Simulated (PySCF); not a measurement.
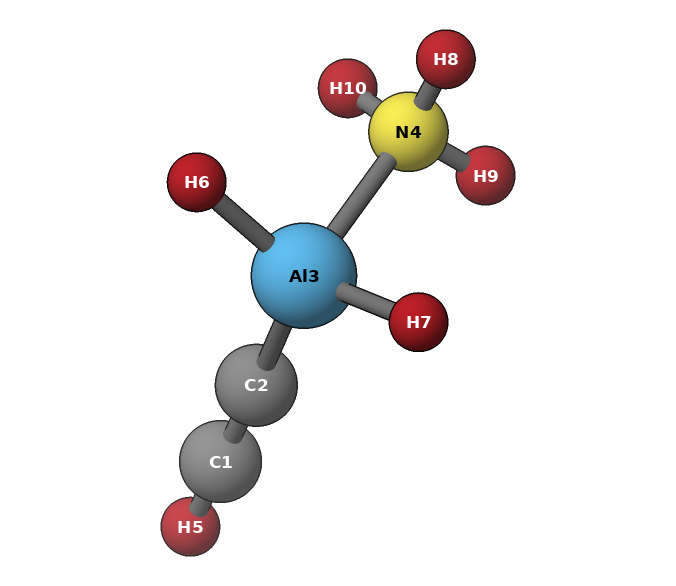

The geometry was computed by an optimisation with GFN2-xTB. No frequency run is at hand to confirm it as a minimum. Properties computed with B3LYP/pcJ-1 indirect spin-spin coupling, non-relativistic, gas phase (PySCF 2.14.0). Isotopes: 27Al, 13C, 1H, 15N.

Give the spin–spin coupling constants of these pairs, with the number of bonds between them: Al3/N4, N4/H10, N4/H9, N4/H8, C2/N4, N4/H6, N4/H7, C1/N4.

```tsv
pair	bonds apart	J (Hz)
Al3, N4	1	2.1
N4, H10	1	−70.6
N4, H9	1	−70.4
N4, H8	1	−71.3
C2, N4	2	−3.9
N4, H6	2	−6.3
N4, H7	2	−6.3
C1, N4	3	−1.1
```

The geometry is semi-empirical. Around Al such bond lengths and angles can be off by a tenth of an ångström or more and by several degrees, and values that hang on the shape move with them.

The B3LYP/pcJ-1 indirect spin-spin coupling run behind this (10 atoms in its input) took 14 s of wall time on one thread (processor not recorded).
